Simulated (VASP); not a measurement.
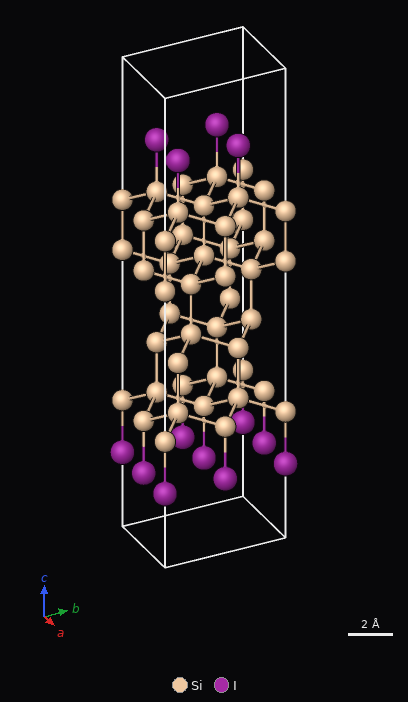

The input geometry (ball-and-stick view of the 2 × 2 repeat of the cell, with the vacuum cut short, seen slightly off an axis). Near neighbours in the crystal (not all of them lie inside the picture): Si has 1 I at 2.46 Å and 3 Si at 2.37 Å; Si has 4 Si at 2.37 Å; I has 1 Si at 2.46 Å.

**Geometry relaxation, with input and output: Si4I (part 1 of 4)**

Si4I (slab, 10 atoms in the cell), computed with Kohn-Sham DFT of a periodic cell, PBE, VASP PAW PBE potentials, recommended, no spin polarisation (VASP 6.6.1).

## OSZICAR
```
N       E                     dE             d eps       ncg     rms          rms(c)
DAV:   1     0.236154185406E+03    0.23615E+03   -0.16373E+04   580   0.122E+03
DAV:   2    -0.231704196754E+02   -0.25932E+03   -0.25251E+03   767   0.202E+02
DAV:   3    -0.464537179477E+02   -0.23283E+02   -0.22537E+02   722   0.597E+01
DAV:   4    -0.475365410137E+02   -0.10828E+01   -0.10672E+01   848   0.141E+01
DAV:   5    -0.475767045895E+02   -0.40164E-01   -0.40081E-01   865   0.262E+00    0.122E+01
RMM:   6    -0.469863727701E+02    0.59033E+00   -0.57306E-01   587   0.236E+00    0.722E+00
RMM:   7    -0.467672264617E+02    0.21915E+00   -0.93777E-01   599   0.337E+00    0.579E-01
RMM:   8    -0.467624457463E+02    0.47807E-02   -0.77919E-02   606   0.137E+00    0.305E-01
RMM:   9    -0.467638352404E+02   -0.13895E-02   -0.20776E-02   689   0.658E-01    0.231E-01
RMM:  10    -0.467645194588E+02   -0.68422E-03   -0.53467E-03   631   0.297E-01    0.919E-02
RMM:  11    -0.467640601297E+02    0.45933E-03   -0.19106E-03   614   0.177E-01    0.337E-02
RMM:  12    -0.467641543621E+02   -0.94232E-04   -0.49318E-04   732   0.970E-02    0.384E-02
RMM:  13    -0.467641943277E+02   -0.39966E-04   -0.93171E-05   603   0.447E-02    0.118E-02
RMM:  14    -0.467642444061E+02   -0.50078E-04   -0.67500E-05   594   0.329E-02    0.178E-02
RMM:  15    -0.467643642041E+02   -0.11980E-03   -0.36656E-05   596   0.241E-02    0.782E-03
RMM:  16    -0.467644359659E+02   -0.71762E-04   -0.12381E-05   533   0.133E-02    0.346E-03
RMM:  17    -0.467644925568E+02   -0.56591E-04   -0.90755E-06   456   0.101E-02    0.491E-03
RMM:  18    -0.467645231203E+02   -0.30564E-04   -0.18276E-06   376   0.550E-03    0.352E-03
RMM:  19    -0.467645706540E+02   -0.47534E-04   -0.41875E-06   422   0.575E-03    0.170E-03
RMM:  20    -0.467645758917E+02   -0.52378E-05   -0.60939E-07   344   0.282E-03    0.885E-04
RMM:  21    -0.467645777306E+02   -0.18389E-05   -0.15212E-07   267   0.178E-03    0.521E-04
RMM:  22    -0.467645783339E+02   -0.60329E-06   -0.45450E-08   189   0.142E-03
   1 F= -.46764578E+02 E0= -.46764578E+02  d E =-.467646E+02
       N       E                     dE             d eps       ncg     rms          rms(c)
DAV:   1    -0.467668756027E+02   -0.22979E-02   -0.50128E-02   704   0.107E+00    0.281E-01
RMM:   2    -0.467668470577E+02    0.28545E-04   -0.32225E-03   584   0.269E-01    0.634E-02
RMM:   3    -0.467668642065E+02   -0.17149E-04   -0.87870E-04   635   0.133E-01    0.321E-02
RMM:   4    -0.467668744284E+02   -0.10222E-04   -0.17237E-04   695   0.650E-02    0.209E-02
RMM:   5    -0.467668787593E+02   -0.43309E-05   -0.32386E-05   646   0.260E-02    0.930E-03
RMM:   6    -0.467668800410E+02   -0.12817E-05   -0.71208E-06   475   0.114E-02    0.350E-03
RMM:   7    -0.467668813520E+02   -0.13111E-05   -0.90921E-07   351   0.539E-03    0.130E-03
RMM:   8    -0.467668823335E+02   -0.98150E-06   -0.45825E-07   350   0.361E-03
   2 F= -.46766882E+02 E0= -.46766882E+02  d E =-.230400E-02
       N       E                     dE             d eps       ncg     rms          rms(c)
DAV:   1    -0.467668873492E+02   -0.59972E-05   -0.87435E-05   745   0.443E-02    0.123E-02
RMM:   2    -0.467668877208E+02   -0.37154E-06   -0.55884E-06   528   0.110E-02
   3 F= -.46766888E+02 E0= -.46766888E+02  d E =-.230939E-02
       N       E                     dE             d eps       ncg     rms          rms(c)
DAV:   1    -0.467672162490E+02   -0.32890E-03   -0.12984E-02   650   0.452E-01    0.816E-02
RMM:   2    -0.467672714008E+02   -0.55152E-04   -0.68332E-04   584   0.118E-01    0.141E-02
RMM:   3    -0.467672803234E+02   -0.89226E-05   -0.11210E-04   660   0.548E-02    0.127E-02
RMM:   4    -0.467672813086E+02   -0.98517E-06   -0.19846E-05   581   0.249E-02    0.889E-03
RMM:   5    -0.467672820403E+02   -0.73172E-06   -0.55135E-06   465   0.121E-02
   4 F= -.46767282E+02 E0= -.46767282E+02  d E =-.394320E-03
       N       E                     dE             d eps       ncg     rms          rms(c)
DAV:   1    -0.467673529425E+02   -0.71634E-04   -0.18821E-02   615   0.544E-01    0.100E-01
RMM:   2    -0.467674331889E+02   -0.80246E-04   -0.10054E-03   584   0.144E-01    0.172E-02
RMM:   3    -0.467674462680E+02   -0.13079E-04   -0.16695E-04   655   0.670E-02    0.149E-02
RMM:   4    -0.467674478250E+02   -0.15571E-05   -0.30846E-05   640   0.308E-02    0.107E-02
RMM:   5    -0.467674487925E+02   -0.96745E-06   -0.79131E-06   503   0.144E-02
   5 F= -.46767449E+02 E0= -.46767449E+02  d E =-.561072E-03
       N       E                     dE             d eps       ncg     rms          rms(c)
DAV:   1    -0.467675061521E+02   -0.58327E-04   -0.26792E-03   640   0.220E-01    0.238E-02
RMM:   2    -0.467675160733E+02   -0.99212E-05   -0.13548E-04   591   0.622E-02    0.920E-03
RMM:   3    -0.467675183081E+02   -0.22348E-05   -0.28004E-05   640   0.293E-02    0.635E-03
RMM:   4    -0.467675186099E+02   -0.30182E-06   -0.49900E-06   494   0.133E-02
   6 F= -.46767519E+02 E0= -.46767519E+02  d E =-.698174E-04
       N       E                     dE             d eps       ncg     rms          rms(c)
DAV:   1    -0.467675217789E+02   -0.34708E-05   -0.27541E-04   704   0.711E-02    0.766E-03
RMM:   2    -0.467675230287E+02   -0.12498E-05   -0.14448E-05   583   0.202E-02    0.313E-03
RMM:   3    -0.467675234014E+02   -0.37273E-06   -0.32378E-06   394   0.101E-02
   7 F= -.46767523E+02 E0= -.46767523E+02  d E =-.746089E-04
       N       E                     dE             d eps       ncg     rms          rms(c)
DAV:   1    -0.467675592697E+02   -0.36241E-04   -0.11971E-03   610   0.148E-01    0.146E-02
RMM:   2    -0.467675641018E+02   -0.48321E-05   -0.54534E-05   584   0.397E-02    0.717E-03
RMM:   3    -0.467675652684E+02   -0.11666E-05   -0.12740E-05   609   0.193E-02    0.581E-03
RMM:   4    -0.467675652456E+02    0.22804E-07   -0.18173E-06   345   0.858E-03
   8 F= -.46767565E+02 E0= -.46767565E+02  d E =-.418442E-04
       N       E                     dE             d eps       ncg     rms          rms(c)
DAV:   1    -0.467675763650E+02   -0.11097E-04   -0.10738E-02   590   0.446E-01    0.466E-02
RMM:   2    -0.467676187335E+02   -0.42369E-04   -0.49628E-04   583   0.118E-01    0.213E-02
RMM:   3    -0.467676279029E+02   -0.91693E-05   -0.10886E-04   671   0.556E-02    0.170E-02
RMM:   4    -0.467676272079E+02    0.69492E-06   -0.15426E-05   592   0.243E-02    0.881E-03
RMM:   5    -0.467676277906E+02   -0.58264E-06   -0.48857E-06   493   0.124E-02
   9 F= -.46767628E+02 E0= -.46767628E+02  d E =-.104389E-03
       N       E                     dE             d eps       ncg     rms          rms(c)
DAV:   1    -0.467676487956E+02   -0.21588E-04   -0.50186E-04   645   0.923E-02    0.158E-02
RMM:   2    -0.467676515418E+02   -0.27463E-05   -0.28833E-05   587   0.260E-02    0.301E-03
RMM:   3    -0.467676521714E+02   -0.62962E-06   -0.57534E-06   476   0.128E-02
  10 F= -.46767652E+02 E0= -.46767652E+02  d E =-.243809E-04
       N       E                     dE             d eps       ncg     rms          rms(c)
DAV:   1    -0.467676871207E+02   -0.35579E-04   -0.43991E-03   590   0.270E-01    0.371E-02
RMM:   2    -0.467677060701E+02   -0.18949E-04   -0.20577E-04   585   0.703E-02    0.969E-03
RMM:   3    -0.467677097388E+02   -0.36687E-05   -0.38867E-05   655   0.337E-02    0.102E-02
RMM:   4    -0.467677101503E+02   -0.41153E-06   -0.66715E-06   497   0.155E-02
  11 F= -.46767710E+02 E0= -.46767710E+02  d E =-.823597E-04
       N       E                     dE             d eps       ncg     rms          rms(c)
DAV:   1    -0.467676670692E+02    0.42670E-04   -0.17429E-02   580   0.539E-01    0.761E-02
RMM:   2    -0.467677420105E+02   -0.74941E-04   -0.82077E-04   586   0.139E-01    0.183E-02
RMM:   3    -0.467677562336E+02   -0.14223E-04   -0.15604E-04   667   0.654E-02    0.190E-02
RMM:   4    -0.467677568416E+02   -0.60792E-06   -0.22729E-05   607   0.287E-02    0.133E-02
RMM:   5    -0.467677575061E+02   -0.66452E-06   -0.63973E-06   499   0.143E-02
  12 F= -.46767758E+02 E0= -.46767758E+02  d E =-.129715E-03
```

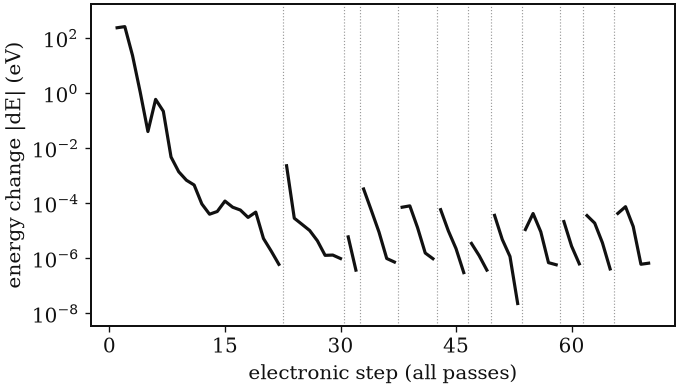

Convergence of the self-consistent field: energy change |dE| against the electronic step. Each stretch between dotted lines is the SCF of one geometry step of a relaxation. The 12 ionic steps take 2 to 22 electronic steps each. The density is held fixed in the first few steps, and dE rises again when its update begins.

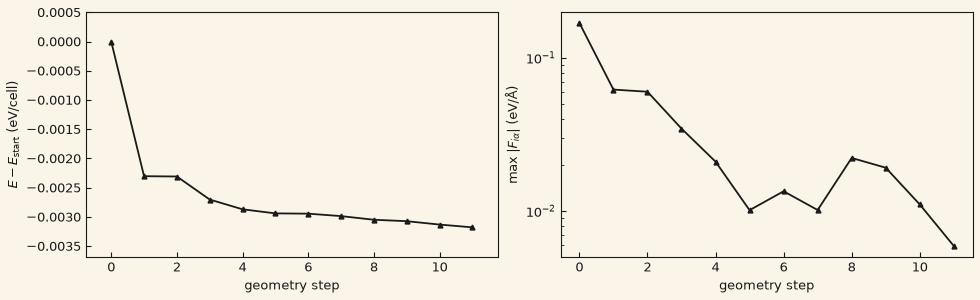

Progress of the relaxation, step by step (steps are counted from 0).

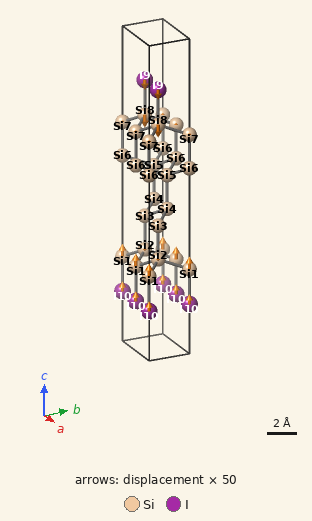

The starting structure with the displacements as orange arrows, magnified 50 times (ball-and-stick view of the 2 × 1 repeat of the cell, with the vacuum cut short, seen slightly off an axis). The largest moves, 0.018 Å, are those of Si1 and Si8. By element the largest moves are Si 0.018 Å, I 0.014 Å. The cell stays as it was. Among the contacts that change: Si1–Si2 2.368 → 2.361 Å. Over 11 geometry steps the energy falls by 3.2 meV per cell of the calculation. Largest force component: 0.17 eV/Å at the start, 0.0059 eV/Å at the end. (Atoms are counted from 1 in the order of the input.)

## Parts of OUTCAR
```
PREC = Accurate
   ENCUT = 520
   EDIFF = 1E-6
   ISMEAR = 0
   LREAL = False
   LASPH = True
   NELM = 120
   ISIF = 2
   GGA = PE
   IBRION = 2
   NSW = 90
   EDIFFG = -0.01

 ion  position               nearest neighbor table
   1  0.000  0.000  0.324-   2 2.37   2 2.37   2 2.37  10 2.46
   2  0.667  0.333  0.351-   1 2.37   1 2.37   1 2.37   3 2.37
   3  0.667  0.333  0.432-   4 2.37   4 2.37   4 2.37   2 2.37
   4  0.333  0.667  0.459-   3 2.37   3 2.37   3 2.37   5 2.37
   5  0.333  0.667  0.541-   6 2.37   6 2.37   6 2.37   4 2.37
   6  0.000  0.000  0.568-   7 2.37   5 2.37   5 2.37   5 2.37
   7  0.000  0.000  0.649-   6 2.37   8 2.37   8 2.37   8 2.37
   8  0.667  0.333  0.676-   7 2.37   7 2.37   7 2.37   9 2.46
   9  0.667  0.333  0.760-   8 2.46
  10  0.000  0.000  0.240-   1 2.46

  LATTYP: Found a hexagonal cell.
 ALAT       =     3.8668983000
 C/A-ratio  =     7.5464105068

  Lattice vectors:

 A1 = (   3.8668983000,   0.0000000000,   0.0000000000)
 A2 = (  -1.9334491000,   3.3488322000,   0.0000000000)
 A3 = (   0.0000000000,   0.0000000000,  29.1812019600)

Analysis of symmetry for initial positions (statically):
=====================================================================
 Subroutine PRICEL returns:
 Original cell was already a primitive cell.

 Routine SETGRP: Setting up the symmetry group for a
 hexagonal supercell.

 Subroutine GETGRP returns: Found 12 space group operations
 (whereof  6 operations were pure point group operations)
 out of a pool of 24 trial point group operations.

The static configuration has the point symmetry C_3v.
 The point group associated with its full space group is D_3d.

Analysis of symmetry for dynamics (positions and initial velocities):
=====================================================================
 Subroutine PRICEL returns:
 Original cell was already a primitive cell.

 Routine SETGRP: Setting up the symmetry group for a
 hexagonal supercell.

 Subroutine GETGRP returns: Found 12 space group operations
 (whereof  6 operations were pure point group operations)
 out of a pool of 24 trial point group operations.

The dynamic configuration has the point symmetry C_3v.
 The point group associated with its full space group is D_3d.

 Subroutine INISYM returns: Found 12 space group operations
 (whereof  6 operations are pure point group operations),
 and found     1 'primitive' translations

----------------------------------------------------------------------------------------

                                     Primitive cell

  volume of cell :     377.8847

  direct lattice vectors                    reciprocal lattice vectors
     3.866898300  0.000000000  0.000000000     0.258605198  0.149305775  0.000000000
    -1.933449100  3.348832200  0.000000000     0.000000000  0.298611558  0.000000000
     0.000000000  0.000000000 29.181201960     0.000000000  0.000000000  0.034268636

  length of vectors
     3.866898300  3.866898308 29.181201960     0.298611558  0.298611558  0.034268636

  position of ions in fractional coordinates (direct lattice)
     0.000000000  0.000000000  0.324181300
     0.666667000  0.333333000  0.351230600
     0.666667000  0.333333000  0.432378480
     0.333333000  0.666667000  0.459427780
     0.333333000  0.666667000  0.540575670
     0.000000000  0.000000000  0.567624960
     0.000000000  0.000000000  0.648769400
     0.666667000  0.333333000  0.675818700
     0.666667000  0.333333000  0.760119550
     0.000000000  0.000000000  0.239880450

  ion indices of the primitive-cell ions
   primitive index   ion index
                 1           1
                 2           2
                 3           3
                 4           4
                 5           5
                 6           6
                 7           7
                 8           8
                 9           9
                10          10

----------------------------------------------------------------------------------------

 KPOINTS: Automatic mesh

Automatic generation of k-mesh.
 Grid dimensions read from file:
 generate k-points for:    8    8    1

 Generating k-lattice:

  Cartesian coordinates                     Fractional coordinates (reciprocal lattice)
     0.032325650  0.018663222  0.000000000     0.125000000 -0.000000000  0.000000000
     0.000000000  0.037326445  0.000000000     0.000000000  0.125000000  0.000000000
     0.000000000  0.000000000  0.034268636     0.000000000  0.000000000  1.000000000

  Length of vectors
     0.037326445  0.037326445  0.034268636

  Shift w.r.t. Gamma in fractional coordinates (k-lattice)
     0.000000000  0.000000000  0.000000000

 Subroutine IBZKPT returns following result:
 ===========================================

 Found     10 irreducible k-points:

 Following reciprocal coordinates:
            Coordinates               Weight
  0.000000  0.000000  0.000000      1.000000
  0.125000  0.000000  0.000000      6.000000
  0.250000  0.000000  0.000000      6.000000
  0.375000  0.000000  0.000000      6.000000
  0.500000  0.000000  0.000000      3.000000
  0.125000  0.125000  0.000000      6.000000
  0.250000  0.125000  0.000000     12.000000
  0.375000  0.125000  0.000000     12.000000
  0.250000  0.250000  0.000000      6.000000
  0.375000  0.250000  0.000000      6.000000
   k-points           NKPTS =     10   k-points in BZ     NKDIM =     10   number of bands    NBANDS=     29
   number of dos      NEDOS =    301   number of ions     NIONS =     10
   total plane-waves  NPLWV = 201600
   dimension x,y,z NGX =    30 NGY =   30 NGZ =  224
   dimension x,y,z NGXF=    60 NGYF=   60 NGZF=  448
   ions per type =               8   2
   NGX,Y,Z   is equivalent  to a cutoff of  12.90, 12.90, 12.76 a.u.
   NGXF,Y,Z  is equivalent  to a cutoff of  25.80, 25.80, 25.52 a.u.
 SYSTEM =  unknown system
   PREC   = accura    normal or accurate (medium, high low for compatibility)
   ISTART =      0    job   : 0-new  1-cont  2-samecut
   ICHARG =      2    charge: 1-file 2-atom 10-const
   ISPIN  =      1    spin polarized calculation?
   LNONCOLLINEAR =      F non collinear calculations
   LSORBIT =      F    spin-orbit coupling
   LASPH  =      T    aspherical Exc in radial PAW
   ENCUT  =  520.0 eV  38.22 Ry    6.18 a.u.   7.19  7.19 54.26*2*pi/ulx,y,z
   NELM   =    120;   NELMIN=  2; NELMDL= -5     # of ELM steps
   EDIFF  = 0.1E-05   stopping-criterion for ELM
   LREAL  =      F    real-space projection
   EDIFFG = -.1E-01   stopping-criterion for IOM
   NSW    =     90    number of steps for IOM
   IBRION =      2    ionic relax: 0-MD 1-quasi-New 2-CG
   NFREE  =      1    steps in history (QN), initial steepest desc. (CG)
   ISIF   =      2    stress and relaxation
   ISYM   =      2    0-nonsym 1-usesym 2-fastsym
   POTIM  = 0.5000    time-step for ionic-motion
   TEBEG  =    0.0;   TEEND  =   0.0 temperature during run
   PSTRESS=    0.0 pullay stress
   NELECT =      46.0000    total number of electrons
   NUPDOWN=      -1.0000    fix difference up-down
   EMIN   =  10.00;   EMAX   =-10.00  energy-range for DOS
   EFERMI =   0.00;   METHOD = LEGACY
   ISMEAR =     0;   SIGMA  =   0.03  broadening in eV -4-tet -1-fermi 0-gaus
   EFERMI_NEDOS =   21; number of points for ismear=-14 and -15
   IALGO  =     68    algorithm
   IMIX   =      4    mixing-type and parameters
     AMIX     =   0.40;   BMIX     =  1.00
     AMIX_MAG =   1.60;   BMIX_MAG =  1.00
  volume/ion in A,a.u.               =      37.79       255.01
  Fermi-wavevector in a.u.,A,eV,Ry     =   0.811349  1.533227  8.956540  0.658287
  Thomas-Fermi vector in A             =   1.920692
   LORBIT       =      0    0 simple, 1 ext, 2 COOP (PROOUT), +10 PAW based schemes
   GGA     = PE    functional components
   LHFCALC =     F    Hartree Fock is set to
   AEXX    =    0.0000 exact exchange contribution
   IVDW    =     0    specifies the selected vdW correction
   LEPSILON=     F    determine dielectric tensor
   LRPA    =     F    only Hartree local field effects (RPA)
 conjugate gradient relaxation of ions
 non-spin polarized calculation
 RMM-DIIS sequential band-by-band and
 Gauss-broadening in eV      SIGMA  =   0.03
  energy-cutoff  :      520.00
  volume of cell :      377.88
 maximum number of plane-waves:     10215
 NGX is ok and might be reduce to    30
```

The PBE relaxation behind this (10 atoms in its input) took 3.5 min on 4 MPI ranks of Intel Xeon 6975P-C (Granite Rapids). Launch command: `mpirun -np 4 vasp_std > vasp.out`. The host was shared with other jobs, which can slow a run.
